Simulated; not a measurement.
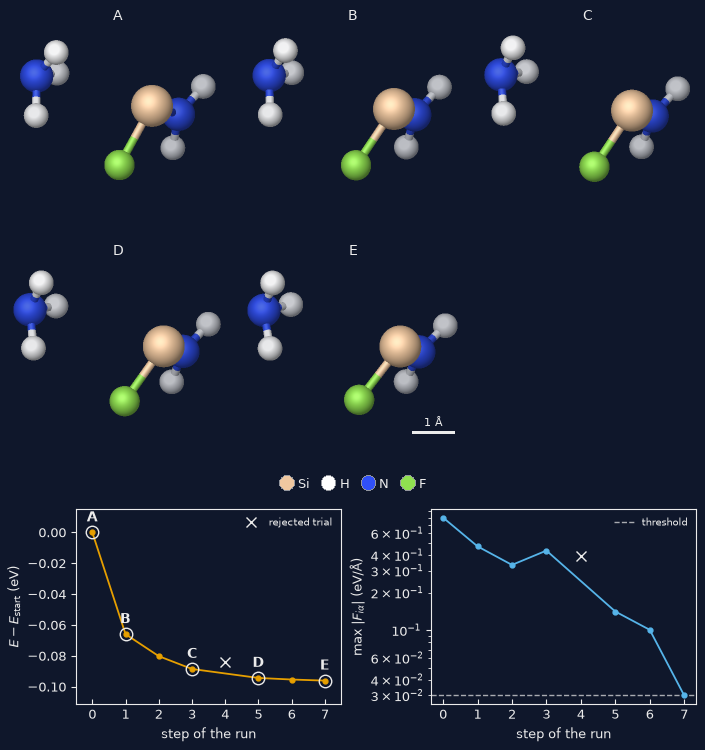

Frames of a relaxation of SiN2H5F, marked on the history of the run. The picture is a ball-and-stick view, seen from a free direction.

The run was meant to prepare an end point of a later path (reaction) calculation, from a guessed geometry; whether the relaxed structure still is that end point isn't judged here.

All numbers below come from an electronic-structure code, RHF/def2-SVP. Set-up: no spin polarisation; force threshold 0.03 eV/Å; at most 50 steps.

Describe the path.

Answer. The atom that moves furthest after the best rigid fit is an H atom (0.47 Å). Largest moves by element: H 0.47 Å, Si 0.35 Å, N 0.19 Å, F 0.12 Å. Among the contacts that change: H–N 1.026 → 1.005 Å, F–Si 1.641 → 1.636 Å. After 6 accepted moves (7 points after the start) the energy has fallen by 0.096 eV. The largest force component goes from 0.8 to 0.03 eV/Å. The line search rejected the trial step at point 4 of the run, counted from 0. From step 0 to 1: the Si atom moves most (0.19 Å), energy −0.066 eV. From step 1 to 3: an H atom moves most (0.19 Å), energy −0.023 eV. From step 3 to 5: the Si atom moves most (0.05 Å), energy −0.006 eV. From step 5 to 7: an H atom moves most (0.09 Å), energy −0.002 eV.

```tsv
step	E − E(0), eV	largest force component, eV/Å	note
0	0.0000	0.8008	
1	-0.0659	0.4711	
2	-0.0801	0.3344	
3	-0.0885	0.4356	
4	-0.0841	0.3948	rejected
5	-0.0943	0.1413	
6	-0.0953	0.1008	
7	-0.0960	0.0300
```

Limits of the set-up: the start holds two separate molecules, 2.5 Å apart at their closest, whose relative position is a soft coordinate and is computed without a dispersion correction; Hartree-Fock leaves out electron correlation.

Cost: the run behind this (9 atoms in its input) took 9.9 s on one thread of Arm Neoverse V2, with a peak memory of 0.15 GiB. The command was `dft run input.yaml --threads 1 --pin off --max-ram 2048MiB --backend cpu --events-out ev --progress --plain --runs-dir out`. The host was shared, so the time is rough. The program was a development build.
